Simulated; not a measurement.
H6N2Si···AsH3

Input file:

```
crystal:
  periodic: [false, false, false]
  atoms:
    - {symbol: Si, position_ang: [-1.257347, -0.972212, 0.272276]}
    - {symbol: N, position_ang: [0.129670, -0.691556, 1.248112]}
    - {symbol: H, position_ang: [-0.753439, -1.903958, -0.779527]}
    - {symbol: H, position_ang: [-2.428652, -1.621726, 0.931435]}
    - {symbol: N, position_ang: [-1.853963, 0.544451, -0.239005]}
    - {symbol: H, position_ang: [2.409015, 1.496846, 0.300204]}
    - {symbol: As, position_ang: [1.752606, 1.220658, -1.039868]}
    - {symbol: H, position_ang: [0.807551, -1.426692, 1.370335]}
    - {symbol: H, position_ang: [0.055211, -0.119179, 2.074454]}
    - {symbol: H, position_ang: [-1.274257, 1.168750, -0.777834]}
    - {symbol: H, position_ang: [-2.834151, 0.672445, -0.424644]}
    - {symbol: H, position_ang: [2.324290, -0.183093, -1.119143]}
    - {symbol: H, position_ang: [2.923466, 1.815368, -1.816694]}
basis:
  gaussian: {orbitals: def2-TZVPP}
hamiltonian: {xc: pbe0, dispersion: d4}
output: {orbitals: {seedname: orbitals}}
```

Launched as:

```sh
dft run in.yaml --threads 8 --pin off --events-out ev --progress --plain --max-ram 19148MiB
```

The reactant side of a reaction path; geometry: PBE0-D4/def2-TZVP.

Theory: RKS PBE0-D4/def2-TZVPP.

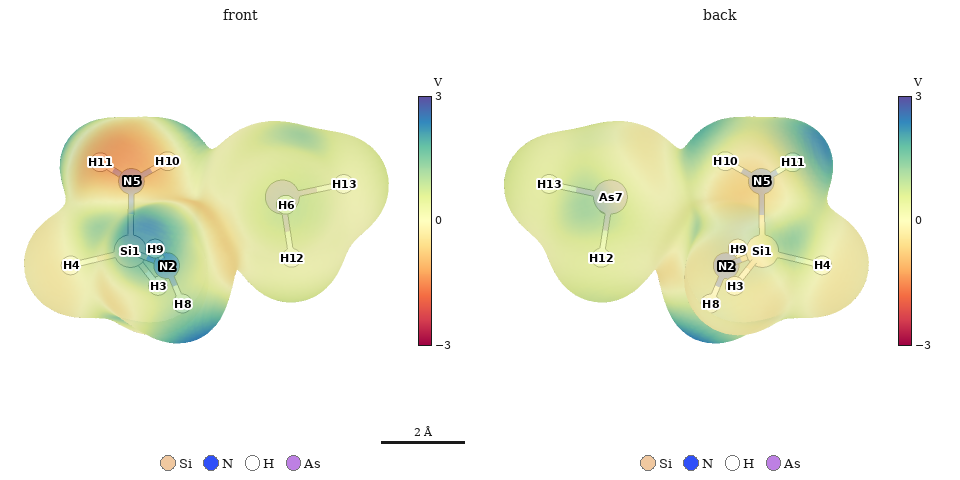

Figure 1. The molecular electrostatic potential painted on the density surface at 0.004 e/bohr³, seen from the front and from behind; the colour scale runs from red (negative) to blue (positive).

### Where is the surface potential most negative and most positive?

The most negative region (about −1.4 V, or −32 kcal/mol for a unit charge) lies over N5, the most positive (about +2.4 V, or +55 kcal/mol for a unit charge) over H8, H9 and H11. N5 is a likely acceptor of a hydrogen bond.

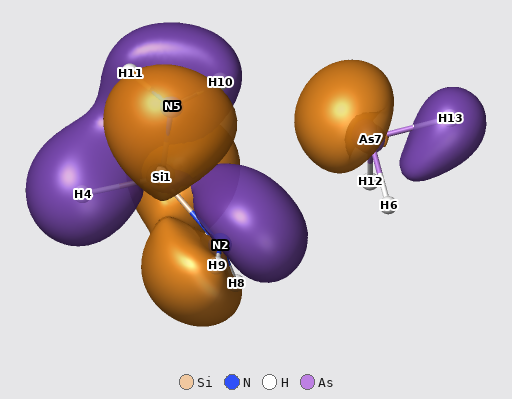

Figure 2. The HOMO at ±0.06 Å⁻³ᐟ² (orange and purple are the two phases), seen at a tilt.

### Where does this orbital lie, and at what energy?

It lies mainly on N5 (about 30 %), N2 (about 25 %), Si1 (about 15 %), H3 (about 5 %), As7 (about 5 %) and H4 (about 5 %). Its energy is −7.21 eV.

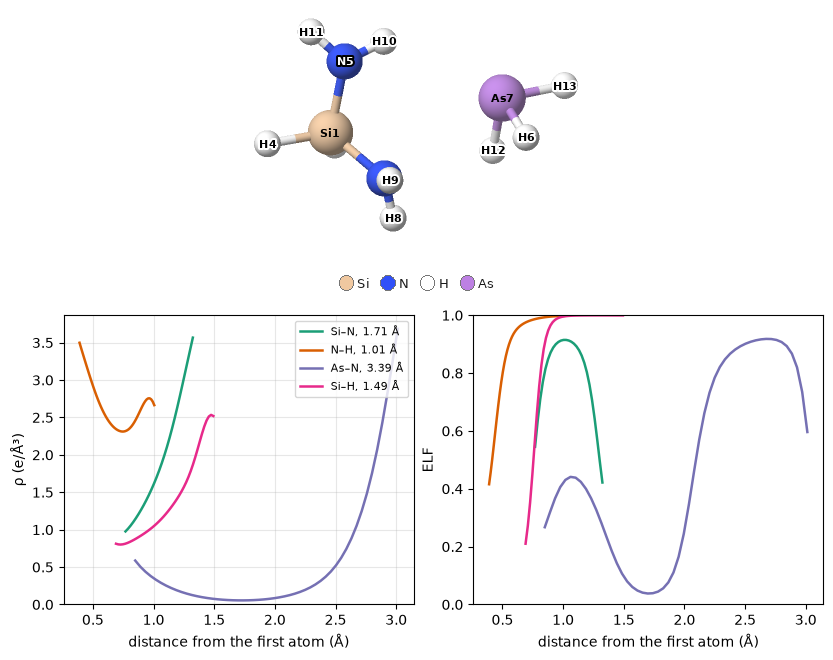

Figure 3. Total electron density and ELF along straight lines between neighbouring atoms. The curves leave out the atomic cores. The structure is drawn too.

### Compare the contacts.

Si–N (1.71 Å): ρ at the midpoint is about 1.2 e/Å³; the ELF peaks at about 0.90 between the atoms (a shared but strongly polarised pair).
N–H (1.01 Å): the density is about 2.9 e/Å³ at the midpoint; the ELF climbs to about 1 towards the hydrogen, as it does in any bond to H: a covalent bond by its length.
As7···N2 (3.39 Å): the density falls to about 0.05 e/Å³ on the way; the ELF dips to about 0.05 between them; a weak contact between the two molecules.
Si–H (1.49 Å): ρ at the midpoint is about 0.8 e/Å³; the ELF climbs to about 1 towards the hydrogen.

Cost: the PBE0-D4/def2-TZVPP run behind this (13 atoms in its input) took 2.4 s (wall time) on 8 threads of Arm Neoverse V2. The host was shared with other jobs. The program was a development build.
